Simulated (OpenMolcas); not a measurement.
# C6H14O (diisopropyl ether) at RI-MP2/ANO-S-VDZP (RICD fitting)

What is the energy change on altering one bond length of C6H14O (diisopropyl ether) at RI-MP2/ANO-S-VDZP (RICD fitting)? 

Program for the calculation: OpenMolcas 26.06.

### 1 The system as given

C6H14O: 21 atoms, total charge 0, spin state singlet. As SMILES, `CC(C)OC(C)C`. Geometry: relaxed at GFN2-xTB. This is one conformer, not always the lowest.

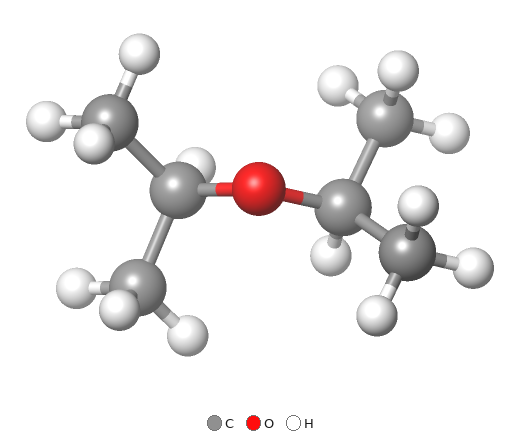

The structure, seen from a chosen angle (carbon grey, oxygen red, hydrogen white).

### 2 Energy and gradient at RI-MP2/ANO-S-VDZP (RICD fitting)

Input file job.inp:

```
>>> EXPORT MOLCAS_PRINT=2

&gateway
  coord
  21
  bohr
  C      4.30592995    -1.21492382     1.25906783
  C      1.51701544    -1.60687192     0.63908648
  C      1.14645905    -3.93590268    -1.03893363
  O      0.65250353     0.60335176    -0.60406985
  C     -1.93073318     1.22444804    -0.25957278
  C     -2.81312190     2.59899703    -2.63609235
  C     -2.28059708     2.88313625     2.08648441
  H      4.53248921     0.43165124     2.46492096
  H      5.06078105    -2.86514606     2.21971010
  H      5.35635311    -0.89971751    -0.47641885
  H      0.45909006    -1.87526972     2.41159289
  H      1.79323671    -5.62469422    -0.06597034
  H     -0.83824471    -4.17164601    -1.52060592
  H      2.21543932    -3.70715133    -2.77814307
  H     -3.04742904    -0.51712355    -0.02917737
  H     -1.68697741     4.29428923    -2.90532164
  H     -4.79223207     3.11850164    -2.46522332
  H     -2.57108578     1.38953452    -4.27784862
  H     -1.60271452     1.91183592     3.76686667
  H     -4.26573547     3.34029880     2.34571704
  H     -1.21044517     4.62242128     1.86395026
  basis=ANO-S-VDZP
  group=NoSym
  ricd

&seward

&scf
  prorbitals=0

&mbpt2
  frozen=7
  grdt

&alaska
```

Command:

```bash
$ export MOLCAS_MEM=1860
$ pymolcas job.inp > job.log
```

The program printed:

```text
--- Start Module: gateway ---
[...]
--- Stop Module: gateway /rc=_RC_ALL_IS_WELL_ ---
[...]
      Basis functions          168
[...]
       Convergence after  11 Iterations
[...]
::    Total SCF energy                               -310.2889909629
[...]
      Total spin, S                                     0.0000000000
[...]
      Total electronic charge=   58.000000
      Total            charge=   -0.000000
[...]
--- Start Module: mbpt2 ---
[...]
WARNING!
Default frozen orbitals as non valence orbitals is overwritten by user input.
Default values:   7
[...]
       Reference weight ( Cref**2 )         =        0.74310
::    Total MBPT2 energy                             -311.3401392026
[...]
      Dipole Moment (debye):
      Origin of the operator (angstrom)=    0.0475    0.0440   -0.0441
                   X= -8.2278E-01               Y= -7.6045E-01               Z=  7.6022E-01           Total=  1.3540E+00
      Quadrupole Moment (debye*angstrom):
[...]
--- Stop Module: mbpt2 /rc=_RC_ALL_IS_WELL_ ---
[...]
--- Start Module: alaska ---
[...]
 *              Molecular gradients               *
 **************************************************
  Irreducible representation: a
 ------------------------------------------------------------------------------------------
                              X                       Y                       Z
 ------------------------------------------------------------------------------------------
  C1                8.10909664056059E-03   -2.49435159440498E-03   -2.78055900035934E-04
  C2               -3.87089788256034E-03    7.83053233168118E-03   -1.64189622244404E-03
  C3                3.29438169291195E-03   -6.87596717097705E-03   -3.36600660750630E-03
  O4               -8.61848964884437E-03   -7.94643401644812E-03    7.95538009812358E-03
  C5                7.50110140495686E-03   -4.48760738064935E-03   -1.71161161610234E-03
  C6               -3.63598238532425E-03    6.59506981086988E-03   -3.84421819570147E-03
  C7               -3.24751994852335E-03    6.89600433773752E-03    3.37167402197824E-03
  H8               -8.26269504403676E-04   -6.71668314802654E-03   -5.20225759791382E-03
[...]
--- Stop Module: alaska /rc=_RC_ALL_IS_WELL_ ---
[...]
```

Wall time 2.2 min (1 thread of Arm Neoverse V1, shared host); peak memory 0.43 GiB.

### 3 The distorted shape, same level

Input file job.inp:

```
&GATEWAY
  Coord
  21
  bohr
  C      6.29114204    -1.67210337     0.99982575
  C      3.50222754    -2.06405147     0.37984440
  C      3.13167114    -4.39308223    -1.29817571
  O      2.63771563     0.14617221    -0.86331193
  C      0.05447891     0.76726849    -0.51881486
  C     -0.82790980     2.14181748    -2.89533443
  C     -0.29538498     2.42595670     1.82724233
  H      6.51770131    -0.02552831     2.20567888
  H      7.04599314    -3.32232561     1.96046802
  H      7.34156521    -1.35689706    -0.73566093
  H      2.44430216    -2.33244927     2.15235081
  H      3.77844880    -6.08187377    -0.32521242
  H      1.14696738    -4.62882556    -1.77984800
  H      4.20065142    -4.16433088    -3.03738515
  H     -1.06221694    -0.97430311    -0.28841945
  H      0.29823469     3.83710968    -3.16456371
  H     -2.80701997     2.66132209    -2.72446540
  H     -0.58587368     0.93235497    -4.53709070
  H      0.38249758     1.45465637     3.50762459
  H     -4.26573547     3.34029880     2.34571704
  H      0.77476692     4.16524173     1.60470818
  Basis = ANO-S-VDZP
  Group = NoSym
  RICD

&SEWARD

&SCF
  PrOrbitals = 0

&MBPT2
  Frozen = 7
  Grdt

&ALASKA
```

Command:

```bash
$ export MOLCAS_MEM=1860
$ pymolcas job.inp > job.log
```

The program printed:

```text
--- Start Module: gateway ---
[...]
--- Stop Module: gateway /rc=_RC_ALL_IS_WELL_ ---
[...]
      Basis functions          168
[...]
       Convergence after  12 Iterations
[...]
::    Total SCF energy                               -310.1148639960
[...]
      Total spin, S                                     0.0000000000
[...]
      Total electronic charge=   58.000000
      Total            charge=   -0.000000
[...]
--- Start Module: mbpt2 ---
[...]
WARNING!
Default frozen orbitals as non valence orbitals is overwritten by user input.
Default values:   7
[...]
       Reference weight ( Cref**2 )         =        0.72531
::    Total MBPT2 energy                             -311.1834233183
[...]
      Dipole Moment (debye):
      Origin of the operator (angstrom)=    1.0877   -0.1956   -0.1799
                   X=  2.2697E-01               Y= -1.2730E+00               Z=  3.8934E-01           Total=  1.3504E+00
      Quadrupole Moment (debye*angstrom):
[...]
--- Stop Module: mbpt2 /rc=_RC_ALL_IS_WELL_ ---
[...]
--- Start Module: alaska ---
[...]
 *              Molecular gradients               *
 **************************************************
  Irreducible representation: a
 ------------------------------------------------------------------------------------------
                              X                       Y                       Z
 ------------------------------------------------------------------------------------------
  C1                8.24385873628497E-03   -2.80704870724702E-03   -2.71363736868313E-04
  C2               -5.43609792137811E-03    1.13022004380428E-02   -4.78191524949168E-03
  C3                3.66460048453714E-03   -7.83960845709597E-03   -2.64468647766014E-03
  O4               -6.94238233115030E-03   -1.43728014385909E-02    3.15024762493099E-03
  C5                2.69287223959012E-02   -3.14346023127107E-03    4.61195579569096E-03
  C6               -3.07655491576497E-03    6.43404986290452E-03   -2.79293311555495E-03
  C7                2.85603487279751E-02    3.53463771896934E-03    3.24340264123890E-03
  H8               -9.07013732565520E-04   -6.86263010715749E-03   -5.29153873310317E-03
[...]
--- Stop Module: alaska /rc=_RC_ALL_IS_WELL_ ---
[...]
```

It took 2.4 min on 1 thread of Arm Neoverse V1, shared host; peak memory 0.43 GiB.

### 4 Results

Level: RI-MP2/ANO-S-VDZP (RICD fitting), 7 core orbitals frozen.

| quantity | value |
| --- | --- |
| first shape: total energy | -311.34014 Eh |
| first shape: dipole moment (mean-field density) | 1.46 D |
| first shape: HOMO energy (Hartree–Fock orbitals) | -10.97 eV |
| first shape: LUMO energy (Hartree–Fock orbitals) | 3.17 eV |
| first shape: HOMO–LUMO gap (Hartree–Fock orbitals) | 14.15 eV |
| first shape: correlation energy (7 core orbitals frozen) | -1051.1 mEh |
| first shape: largest force on an atom | 0.729 eV/Å |
| distorted shape: total energy | -311.18342 Eh |
| distorted shape: dipole moment (mean-field density) | 2.19 D |
| distorted shape: HOMO energy (Hartree–Fock orbitals) | -9.59 eV |
| distorted shape: LUMO energy (Hartree–Fock orbitals) | 1.12 eV |
| distorted shape: HOMO–LUMO gap (Hartree–Fock orbitals) | 10.71 eV |
| distorted shape: correlation energy (7 core orbitals frozen) | -1068.6 mEh |
| distorted shape: largest force on an atom | 3.323 eV/Å |
| energy change with the C7–H20 bond stretched from 1.087 to 2.173 Å | 4.264 eV |

With the C7–H20 bond stretched from 1.087 to 2.173 Å the energy rises by 4.26 eV (411 kJ/mol). The first shape isn't relaxed at this level, so the change isn't measured from a minimum. A restricted reference can't describe the breaking bond well at this length. The largest force (first shape) is 0.73 eV/Å: the shape isn't a stationary point for this species at this level. Mulliken charges (first shape) of the mean-field density run from -0.51 on O4 to +0.21 on C2; they depend strongly on the basis.
